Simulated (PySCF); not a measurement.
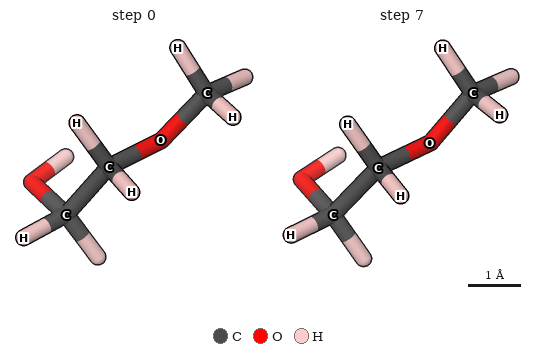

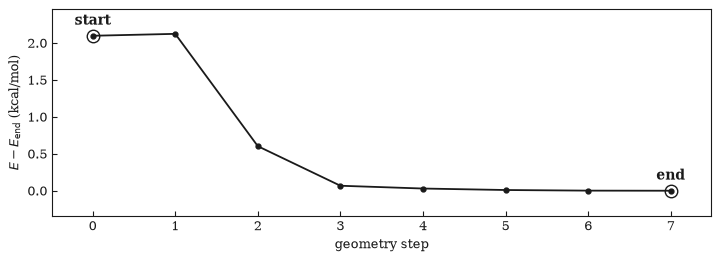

First and last geometry of a relaxation of C3H8O2, with the history of the run. The picture is a stick view, seen from a free direction.

The start comes from GFN2-xTB. Its atoms were then displaced at random by about 0.01 Å.

Method: PBE0-D3(BJ)/def2-TZVP geometry optimisation, gas phase (PySCF 2.14.0, density-fitted response routines). 

> Read the history and describe the run.

It converged. An H atom moves most after the best rigid fit: 0.097 Å. Largest moves by element: H 0.097 Å, O 0.066 Å, C 0.057 Å. Among the contacts that change: C–C 1.475 → 1.507 Å, C–H 1.122 → 1.092 Å, C–O 1.428 → 1.401 Å, C–H 1.072 → 1.098 Å. Among the angles between lasting bonds that change: O–C–H 104.5° → 107.3°, H–C–H 111.1° → 108.4°, O–C–H 105.3° → 107.7°. After 7 geometry steps the energy has fallen by 2.10 kcal/mol.

```json
{"step": "0", "E − E(0), kcal/mol": "0.00"}
{"step": "1", "E − E(0), kcal/mol": "0.03"}
{"step": "2", "E − E(0), kcal/mol": "-1.49"}
{"step": "3", "E − E(0), kcal/mol": "-2.03"}
{"step": "4", "E − E(0), kcal/mol": "-2.07"}
{"step": "5", "E − E(0), kcal/mol": "-2.09"}
{"step": "6", "E − E(0), kcal/mol": "-2.10"}
{"step": "7", "E − E(0), kcal/mol": "-2.10"}
```

The PBE0-D3(BJ)/def2-TZVP geometry optimisation behind this (13 atoms in its input) took 2.5 min of wall time on 2 threads of AMD EPYC, with a peak memory of 1 GiB. The host was shared with other jobs.
